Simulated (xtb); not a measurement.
Run report: C₂H₅BF, geometry relaxation (part 1 of 3)

System: C₂H₅BF, multiplicity 2.
Method: GFN2-xTB (xtb 6.7.1).

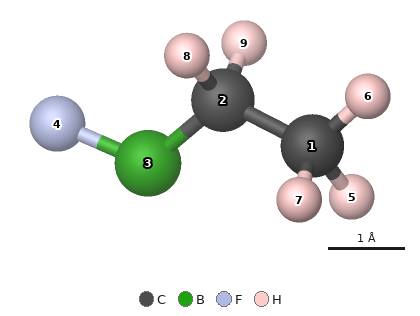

**Figure 1.** The starting structure (ball-and-stick view, seen at a tilt; atoms are numbered from 1 in the order of the input).

### Summary

```tsv
quantity	value
outcome	converged
electrons treated	23
total energy	−12.740727 hartree
dispersion energy	−0.003292 hartree
basis functions	21
zero-point energy	0.068498 hartree
dipole moment	1.13 D
wavenumbers, lowest and highest	95 and 3053 cm⁻¹
hardware	1 thread of Intel Xeon @ 2.50GHz (Skylake/Cascade Lake), 189 GiB of memory available, shared host
peak memory	0.073 GiB
```

Settings noted for this run: method = gfn2-xtb; task = optfreq; opt_level = crude; x = {}; partner = base. These settings are looser than, or depart from, a standard set-up, so the numbers are not reference values for this system. Also noted for this run: no spin polarisation: high-spin states lie too high. Notes on the run: -1- hessian_numhess: Hessian on incompletely optimized geometry!.

### The input (coord)
```
$coord
      0.534905876837      1.952238264828     -0.121131444589  c
     -0.649423279989     -0.543352952614      0.017612247482  c
      0.907522074090     -2.898008395681      0.199044852707  b
     -0.178579118777     -5.195783082397      0.685819405149  f
      2.075958634208      1.893146528911     -1.640735810445  h
     -0.644321019452      3.503457748750     -0.527649328518  h
      1.637863426736      2.475692401350      1.382750399911  h
     -2.046252139529     -0.341322332630      1.623142460225  h
     -1.820543251203     -0.871258229759     -1.568415991656  h
$end
```

### File detailed.inp
```
$chrg 0
$spin 1
$end
```

Run as:
```bash
xtb coord --gfn2 --ohess crude --input detailed.inp | tee out.txt
```

### What the program printed
```
* xtb version 6.7.1
   ID    Z sym.   atoms
    1    6 c      1, 2
    2    5 b      3
    3    9 f      4
    4    1 h      5-9

           -------------------------------------------------
          |                Calculation Setup                |
           -------------------------------------------------

          program call               : xtb coord --gfn2 --ohess crude --input detailed.inp
          coordinate file            : coord
          omp threads                :                     1

           -------------------------------------------------
          |                 G F N 2 - x T B                 |
           -------------------------------------------------

      * Hamiltonian:
        H0-scaling (s, p, d)           1.850000    2.230000    2.230000
        zeta-weighting                 0.500000
      * Dispersion:
        s8                             2.700000
        a1                             0.520000
        a2                             5.000000
        s9                             5.000000
      * Repulsion:
        kExp                           1.500000    1.000000
        rExp                           1.000000
      * Coulomb:
        alpha                          2.000000
        third order                    shell-resolved
        anisotropic                    true
        a3                             3.000000
        a5                             4.000000
        cn-shift                       1.200000
        cn-exp                         4.000000
        max-rad                        5.000000

          ...................................................
          :                      SETUP                      :
          :.................................................:
          :  # basis functions                  21          :
          :  # atomic orbitals                  21          :
          :  # shells                           13          :
          :  # electrons                        23          :
          :  max. iterations                   250          :
          :  Hamiltonian                  GFN2-xTB          :
          :  restarted?                      false          :
          :  GBSA solvation                  false          :
          :  PC potential                    false          :
          :  electronic temp.          300.0000000     K    :
          :  accuracy                    1.0000000          :
          :  -> integral cutoff          0.2500000E+02      :
          :  -> integral neglect         0.1000000E-07      :
          :  -> SCF convergence          0.1000000E-05 Eh   :
          :  -> wf. convergence          0.1000000E-03 e    :
          :  Broyden damping             0.4000000          :
          :  net charge                          0          :
          :  unpaired electrons                  1          :
          ...................................................

 iter      E             dE          RMSdq      gap      omega  full diag
   1    -12.8068355 -0.128068E+02  0.645E+00    1.36       0.0  T
   2    -12.8630518 -0.562163E-01  0.411E+00    1.42       1.0  T
   3    -12.8633348 -0.282999E-03  0.138E+00    1.70       1.0  T
   4    -12.8685171 -0.518229E-02  0.416E-01    1.85       1.0  T
   5    -12.8694061 -0.889045E-03  0.229E-01    1.83       1.0  T
   6    -12.8696187 -0.212557E-03  0.518E-02    1.82       1.0  T
   7    -12.8696281 -0.944473E-05  0.246E-02    1.82       1.4  T
   8    -12.8696331 -0.493304E-05  0.435E-03    1.82       7.7  T
   9    -12.8696330  0.569713E-07  0.416E-03    1.82       8.0  T
  10    -12.8696332 -0.228825E-06  0.248E-04    1.82     134.4  T
  11    -12.8696332  0.309672E-10  0.162E-04    1.82     205.7  T

   *** convergence criteria satisfied after 11 iterations ***

         #    Occupation            Energy/Eh            Energy/eV
      -------------------------------------------------------------
         1        2.0000           -0.7905171             -21.5111
       ...           ...                  ...                  ...
         6        2.0000           -0.5058647             -13.7653
         7        2.0000           -0.5004659             -13.6184
         8        2.0000           -0.4936552             -13.4330
         9        2.0000           -0.4679566             -12.7337
        10        2.0000           -0.4348111             -11.8318
        11        2.0000           -0.4316966             -11.7471
        12        1.0000           -0.2938343              -7.9956 (HOMO)
        13                         -0.2268581              -6.1731 (LUMO)
        14                          0.0869473               2.3660
        15                          0.1373832               3.7384
        16                          0.1827899               4.9740
        17                          0.2160128               5.8780
       ...                                ...                  ...
        21                          0.4287959              11.6681
      -------------------------------------------------------------
                  HL-Gap            0.0669761 Eh            1.8225 eV
             Fermi-level           -0.3115558 Eh           -8.4779 eV

 SCC (total)                   0 d,  0 h,  0 min,  0.008 sec
 SCC setup                      ...        0 min,  0.000 sec (  1.524%)
 Dispersion                     ...        0 min,  0.000 sec (  0.940%)
 classical contributions        ...        0 min,  0.000 sec (  0.297%)
 integral evaluation            ...        0 min,  0.001 sec ( 14.059%)
 iterations                     ...        0 min,  0.004 sec ( 52.769%)
 molecular gradient             ...        0 min,  0.002 sec ( 27.219%)
 printout                       ...        0 min,  0.000 sec (  2.944%)

         :::::::::::::::::::::::::::::::::::::::::::::::::::::
         ::                     SUMMARY                     ::
         :::::::::::::::::::::::::::::::::::::::::::::::::::::
         :: total energy             -12.722624387318 Eh    ::
         :: gradient norm              0.137543247202 Eh/a0 ::
         :: HOMO-LUMO gap              1.822513792072 eV    ::
         ::.................................................::
         :: SCC energy               -12.869632823360 Eh    ::
         :: -> isotropic ES            0.028000591653 Eh    ::
         :: -> anisotropic ES          0.001249678676 Eh    ::
         :: -> anisotropic XC          0.001468317743 Eh    ::
         :: -> dispersion             -0.003289390013 Eh    ::
         :: repulsion energy           0.147008436042 Eh    ::
         :: add. restraining           0.000000000000 Eh    ::
         :: total charge               0.000000000000 e     ::
         :::::::::::::::::::::::::::::::::::::::::::::::::::::

      -----------------------------------------------------------
     |                   =====================                   |
     |                        A N C O P T                        |
     |                   =====================                   |
     |               Approximate Normal Coordinate               |
     |                Rational Function Optimizer                |
      -----------------------------------------------------------
      -----------------------------------------------------------
     |                   =====================                   |
     |                        A N C O P T                        |
     |                   =====================                   |
     |               Approximate Normal Coordinate               |
     |                Rational Function Optimizer                |
      -----------------------------------------------------------

          ...................................................
          :                      SETUP                      :
          :.................................................:
          :   optimization level             crude          :
          :   max. optcycles                   200          :
          :   ANC micro-cycles                  20          :
          :   degrees of freedom                21          :
          :.................................................:
          :   RF solver                   davidson          :
          :   write xtbopt.log                true          :
          :   linear?                        false          :
          :   energy convergence         0.5000000E-03 Eh   :
          :   grad. convergence          0.1000000E-01 Eh/α :
          :   maxmium RF displ.          1.0000000          :
          :   Hlow (freq-cutoff)         0.1000000E-01      :
          :   Hmax (freq-cutoff)         5.0000000          :
          :   S6 in model hess.         20.0000000          :
          ...................................................

generating ANC from exact Hessian ...
Using Lindh-Hessian (1995)
 Shifting diagonal of input Hessian by    0.0000000000000000
 Lowest  eigenvalues of input Hessian
    0.000000    0.000000    0.000000    0.000000    0.000000    0.000000
    0.012755    0.018605    0.022914    0.051473    0.064351    0.069834
    0.088850    0.095062    0.112755    0.137211    0.159567    0.170132
 Highest eigenvalues
    0.977655    1.067709    1.084303    1.302888    1.390039    1.572647

........................................................................
.............................. CYCLE    1 ..............................
........................................................................

 iter      E             dE          RMSdq      gap      omega  full diag
   1    -12.8696332 -0.128696E+02  0.162E-05    1.82       0.0  T
   2    -12.8696332 -0.101785E-11  0.104E-05    1.82    3201.6  T
   3    -12.8696332 -0.254019E-12  0.483E-06    1.82    6901.5  T
     SCC iter.                  ...        0 min,  0.002 sec
     gradient                   ...        0 min,  0.002 sec
 * total energy  :   -12.7226244 Eh     change       -0.3580301E-09 Eh
   gradient norm :     0.1375425 Eh/α   predicted     0.0000000E+00 (-100.00%)
   displ. norm   :     0.2383118 α      lambda       -0.2363069E-01
   maximum displ.:     0.1145532 α      in ANC's #14, #17, #8, ...

........................................................................
.............................. CYCLE    2 ..............................
........................................................................

 iter      E             dE          RMSdq      gap      omega  full diag
   1    -12.8636321 -0.128636E+02  0.479E-01    1.86       0.0  T
   2    -12.8637369 -0.104854E-03  0.285E-01    1.86       1.0  T
   3    -12.8637458 -0.890335E-05  0.660E-02    1.85       1.0  T
   4    -12.8637500 -0.418428E-05  0.222E-02    1.85       1.5  T
   5    -12.8637505 -0.453319E-06  0.839E-03    1.85       4.0  T
   6    -12.8637508 -0.346041E-06  0.321E-03    1.85      10.4  T
   7    -12.8637508 -0.282451E-08  0.487E-04    1.85      68.5  T
   8    -12.8637508 -0.139764E-09  0.247E-04    1.85     134.9  T
     SCC iter.                  ...        0 min,  0.003 sec
     gradient                   ...        0 min,  0.002 sec
 * total energy  :   -12.7379841 Eh     change       -0.1535976E-01 Eh
   gradient norm :     0.0549332 Eh/α   predicted    -0.1248637E-01 ( -18.71%)
   displ. norm   :     0.1178103 α      lambda       -0.4766994E-02
   maximum displ.:     0.0571137 α      in ANC's #17, #8, #14, ...

........................................................................
.............................. CYCLE    3 ..............................
........................................................................

 iter      E             dE          RMSdq      gap      omega  full diag
   1    -12.8637998 -0.128638E+02  0.275E-01    1.89       0.0  T
   2    -12.8638753 -0.754955E-04  0.167E-01    1.89       1.0  T
   3    -12.8638791 -0.383037E-05  0.608E-02    1.88       1.0  T
   4    -12.8638802 -0.108653E-05  0.143E-02    1.88       2.3  T
   5    -12.8638805 -0.308011E-06  0.541E-03    1.88       6.2  T
   6    -12.8638807 -0.154466E-06  0.162E-03    1.88      20.6  T
   7    -12.8638807 -0.343308E-09  0.839E-04    1.88      39.7  T
   8    -12.8638807 -0.829592E-09  0.127E-04    1.88     261.9  T
     SCC iter.                  ...        0 min,  0.003 sec
     gradient                   ...        0 min,  0.002 sec
 * total energy  :   -12.7405606 Eh     change       -0.2576491E-02 Eh
   gradient norm :     0.0127301 Eh/α   predicted    -0.2416579E-02 (  -6.21%)
   displ. norm   :     0.0528314 α      lambda       -0.2258613E-03
   maximum displ.:     0.0308848 α      in ANC's #1, #2, #3, ...

........................................................................
.............................. CYCLE    4 ..............................
........................................................................

 iter      E             dE          RMSdq      gap      omega  full diag
   1    -12.8645129 -0.128645E+02  0.125E-01    1.89       0.0  T
   2    -12.8645160 -0.312627E-05  0.778E-02    1.89       1.0  T
   3    -12.8645160  0.133563E-07  0.109E-02    1.89       3.1  T
   4    -12.8645162 -0.207014E-06  0.337E-03    1.89       9.9  T
   5    -12.8645162 -0.246368E-07  0.162E-03    1.89      20.6  T
   6    -12.8645163 -0.920786E-08  0.560E-04    1.89      59.6  T
   7    -12.8645163 -0.860965E-10  0.248E-04    1.89     134.4  T
     SCC iter.                  ...        0 min,  0.003 sec
     gradient                   ...        0 min,  0.002 sec
 * total energy  :   -12.7407265 Eh     change       -0.1658978E-03 Eh
   gradient norm :     0.0062825 Eh/α   predicted    -0.1132468E-03 ( -31.74%)
   displ. norm   :     0.0703115 α      lambda       -0.1402542E-03
   maximum displ.:     0.0371247 α      in ANC's #1, #2, #3, ...

   *** GEOMETRY OPTIMIZATION CONVERGED AFTER 4 ITERATIONS ***

------------------------------------------------------------------------
 total energy gain   :        -0.0181021 Eh      -11.3593 kcal/mol
 total RMSD          :         0.1183228 a0        0.0626 Å
 total power (kW/mol):       -11.8817950 (step)-1688.1873 (real)
------------------------------------------------------------------------

 ANCopt (total)                0 d,  0 h,  0 min,  0.028 sec
 optimizer setup                ...        0 min,  0.000 sec (  0.422%)
 model hessian                  ...        0 min,  0.001 sec (  3.798%)
 ANC generation                 ...        0 min,  0.000 sec (  0.853%)
 coordinate transformation      ...        0 min,  0.000 sec (  0.228%)
 single point calculation       ...        0 min,  0.025 sec ( 87.003%)
 optimization log               ...        0 min,  0.000 sec (  1.427%)
 hessian update                 ...        0 min,  0.000 sec (  0.198%)
 rational function              ...        0 min,  0.001 sec (  1.891%)

================
 final structure:
================
$coord
        0.65903191489472        2.00522648748725       -0.19968650584809      c
       -0.70068005309129       -0.53124595572684        0.03494338621561      c
        0.95457724850982       -2.99861242029573        0.29842307362425      b
       -0.20464865503449       -5.16969330480110        0.71145856810358      f
        2.01024617705809        1.96438302700594       -1.74344134267854      h
       -0.68350145966948        3.52804183063795       -0.55447626458771      h
        1.67455656761297        2.44637300389676        1.53931681829499      h
       -2.02426479463327       -0.44766154026673        1.62351237949927      h
       -1.86818574272606       -0.82200117717950       -1.65961332235736      h
$eht charge=0 unpaired=1
$end

 Bond Distances (Angstroems)
 ---------------------------
C1-C2=1.5280         C1-H5=1.0859         C1-H6=1.0906         C1-H7=1.0909         C2-C1=1.5280         C2-B3=1.5784
C2-H8=1.0951         C2-H9=1.0998         B3-C2=1.5784         B3-F4=1.3206         F4-B3=1.3206         H5-C1=1.0859
H6-C1=1.0906         H7-C1=1.0909         H8-C2=1.0951         H9-C2=1.0998
 C  H  Rav=1.0924 sigma=0.0047  Rmin=1.0859  Rmax=1.0998     5
 C  B  Rav=1.5784 sigma=0.0000  Rmin=1.5784  Rmax=1.5784     1
 C  C  Rav=1.5280 sigma=0.0000  Rmin=1.5280  Rmax=1.5280     1
 F  B  Rav=1.3206 sigma=0.0000  Rmin=1.3206  Rmax=1.3206     1

 selected bond angles (degree)
 --------------------
H5-C1-C2=110.72                H6-C1-C2=110.87                H6-C1-H5=108.31                H7-C1-C2=110.57
H7-C1-H5=108.33                H7-C1-H6=107.94                B3-C2-C1=118.20                H8-C2-C1=109.15
H8-C2-B3=108.70                H9-C2-C1=108.73                H9-C2-B3=105.55                H9-C2-H8=105.80
F4-B3-C2=118.46

 selected dihedral angles (degree)
```

Timing: the xtb run behind this (9 atoms in its input) took 0.39 s on one thread of Intel Xeon at 2.5 GHz (Skylake/Cascade Lake). The machine was shared, so the time is rough.
